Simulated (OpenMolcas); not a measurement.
# A OpenMolcas job on HNO3 (peroxynitrous acid)

Aim: energy and forces of HNO3 (peroxynitrous acid).

The calculation is run with OpenMolcas 26.06.

3 further runs of the same task are left out: 3 set aside as unsound or not needed.

**1. The system as given**

The species is HNO3 (5 atoms), meant as a singlet with charge 0. As SMILES, `O=NOO`. Geometry: relaxed at GFN2-xTB. This is one conformer, not always the lowest.

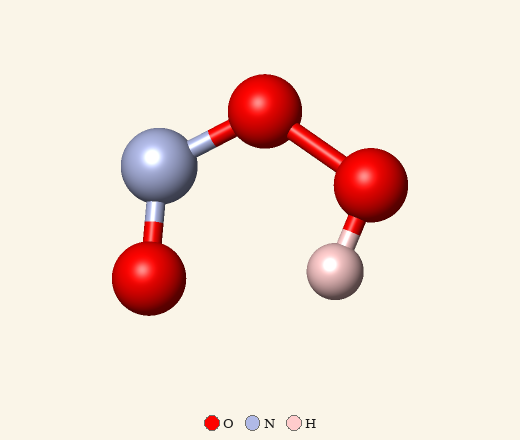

Viewed from a chosen angle; oxygen red, nitrogen light blue, hydrogen pink.

**2. The input as written**

File mol.xyz:

```xyz
5

O      0.065910    -0.913420     1.047340
N     -0.887330    -0.616080     0.379900
O     -0.768700     0.249290    -0.545570
O      0.510450     0.860430    -0.776300
H      1.079670     0.419780    -0.105350
```

File run.input:

```
* HNO3 MP2
&gateway
coord=mol.xyz
basis=aug-cc-pwCVDZ
group=NoSym
&seward
&scf
prorbitals=1 1
&mbpt2
frozen=4
grdt
&alaska
```

The run is started by

```bash
export MOLCAS_MEM=1860
pymolcas run.input > run.log
```

Log:

```text
--- Start Module: gateway ---

                                              &GATEWAY

                       available to each process: 1.9 GB of memory, 1 thread

 ###############################################################################
 ###    ERROR: Basis set file <dir>
 ###    does not exist!                                                      ###
 ###    (1) For a valence basis set: check the spelling of                   ###
 ###    the basis set label and that the basis set file is                   ###
 ###    present in the basis set library directory.                          ###
 ###    (2) For an external auxiliary basis set: check that                  ###
 ###    the basis set file is present in the appropiate basis                ###
 ###    set library subdirectory.                                            ###
 ###############################################################################
--- Stop Module: gateway /rc=_RC_INPUT_ERROR_ ---

.####################.
.# User input error #.
.####################.

    Timing: Wall=0.03 User=0.01 System=0.01
```

It took 0.24 s on 1 thread of Arm Neoverse V2, shared host.

**3. Diagnosis**

The input was rejected.

The telling line is `does not exist`. Cause: the input names a basis that the program doesn't know.
